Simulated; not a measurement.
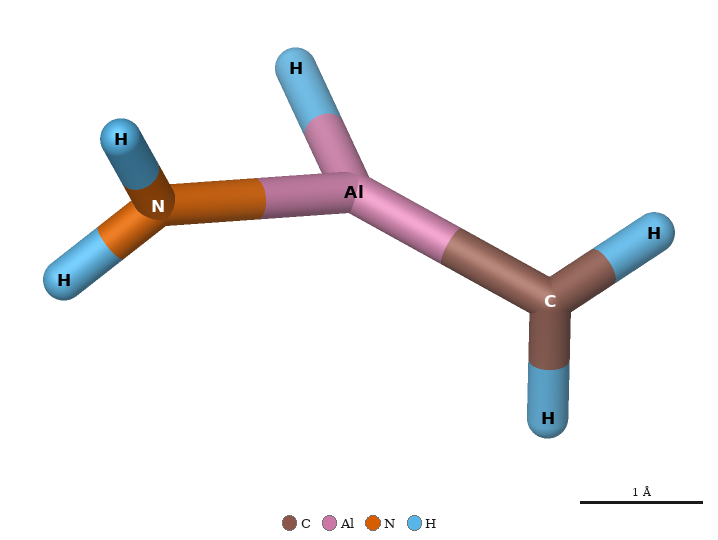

Starting geometry of the run.

Input file:

```yaml
crystal:
  periodic: [false, false, false]
  atoms:
    - {symbol: C, position_ang: [-0.766770, 0.646740, -1.505350]}
    - {symbol: Al, position_ang: [0.008680, 0.379680, 0.215670]}
    - {symbol: N, position_ang: [0.939560, -1.120730, 0.765280]}
    - {symbol: H, position_ang: [-1.824840, 0.285130, -1.404720]}
    - {symbol: H, position_ang: [-0.887360, 1.747960, -1.665290]}
    - {symbol: H, position_ang: [0.056410, 1.271660, 1.645100]}
    - {symbol: H, position_ang: [0.546540, -1.887420, 1.303120]}
    - {symbol: H, position_ang: [1.927780, -1.323010, 0.646190]}
basis:
  gaussian: {orbitals: def2-TZVPD}
total_charge: -1
hamiltonian: {xc: pbe0, dispersion: d4}
relax: {f_tol: 0.005, max_steps: 200}
```

It was started with:

```sh
dft run in.yaml --threads 2 --pin off --events-out ev --progress --plain --max-ram 4352MiB
```

Result (its end):

```
mean field -9200.74002683 eV, -338.1209595003 hartree, gradient 2.1e-5 eV, S^2 0.000000; 1 other end points of the search recorded, 0 dependent functions left out
the calculation of the forces begins
reference -9200.74006987 eV, -338.1209610820 hartree; 16, 16 occupied and 146, 146 virtual orbitals, 902 factors
Total energy: -9200.85657728 eV, -338.1252426503 hartree
Atom 0 at    -0.839542     0.799200    -1.221941 Å, force    -0.000100    -0.000091     0.000028 eV/Å
Atom 1 at    -0.052831     0.379734     0.381920 Å, force    -0.000076     0.000079    -0.000056 eV/Å
Atom 2 at     0.770941    -1.196352     0.822528 Å, force     0.000499     0.001045     0.002504 eV/Å
Atom 3 at    -0.892245     0.156241    -2.103622 Å, force     0.000267     0.000041     0.000135 eV/Å
Atom 4 at    -1.333109     1.759601    -1.388723 Å, force    -0.000199     0.000220    -0.000079 eV/Å
Atom 5 at     0.028053     1.338806     1.696956 Å, force     0.000099    -0.000203    -0.000168 eV/Å
Atom 6 at     1.339697    -1.304892     1.647151 Å, force    -0.000737     0.000351    -0.000999 eV/Å
Atom 7 at     0.979037    -1.932327     0.165732 Å, force     0.000247    -0.001442    -0.001366 eV/Å
Dipole moment:     0.496039    -0.627990     0.364342 e Å
```

Run time: the PBE0-D4/def2-TZVPD relaxation behind this (8 atoms in its input) took 46 s of wall time on 2 threads of Arm Neoverse V2. The host was shared, and the program was a development build.
